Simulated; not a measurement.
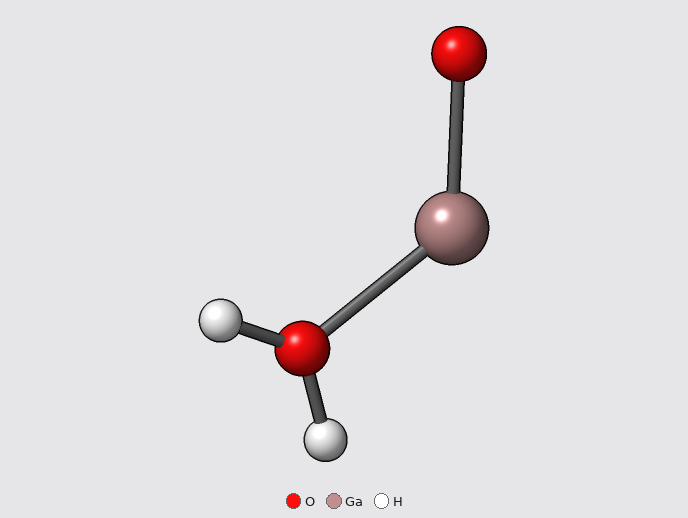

Starting geometry of the run.

The calculation was set up as follows.

```yaml
crystal:
  periodic: [false, false, false]
  atoms:
    - {symbol: O, position_ang: [-1.820220, -0.769641, 0.988341]}
    - {symbol: Ga, position_ang: [-0.565087, -0.116213, 0.041679]}
    - {symbol: O, position_ang: [1.230237, -0.045809, 0.554196]}
    - {symbol: H, position_ang: [1.557108, -0.337823, 1.419519]}
    - {symbol: H, position_ang: [1.715346, 0.369248, -0.162073]}
basis:
  gaussian: {orbitals: def2-SVPD}
total_charge: -1
hamiltonian: {xc: pbe, dispersion: d4}
relax: {f_tol: 0.03, max_steps: 250}
```

It was started with:

```sh
dft run in.yaml --threads 2 --pin off --events-out ev --progress --plain --max-ram 4352MiB
```

What the program printed (its end):

```
mean field -56485.16527666 eV, -2075.7915368970 hartree, gradient 2.3e-5 eV, S^2 0.000000; 1 other end points of the search recorded, 0 dependent functions left out
the calculation of the forces begins
reference -56485.16531745 eV, -2075.7915383960 hartree; 25, 25 occupied and 75, 75 virtual orbitals, 913 factors
Total energy: -56485.23308141 eV, -2075.7940286756 hartree
Atom 0 at    -0.603027    -0.239381     0.449401 Å, force     0.002538    -0.000522     0.000793 eV/Å
Atom 1 at    -2.302136    -0.233757     0.035953 Å, force    -0.000703     0.000103    -0.000348 eV/Å
Atom 2 at     1.884063    -0.280981     1.125672 Å, force    -0.004683    -0.000551    -0.001299 eV/Å
Atom 3 at     0.870446    -0.284185     0.891663 Å, force     0.002650     0.000781     0.001102 eV/Å
Atom 4 at     2.268038     0.138067     0.338973 Å, force     0.000198     0.000189    -0.000248 eV/Å
Dipole moment:    -0.665691     0.119493    -0.407821 e Å
```

The calculation behind this (5 atoms in its input) needed 38 s (wall time) on 2 threads of Arm Neoverse V2. The host was shared, and the program was a development build.
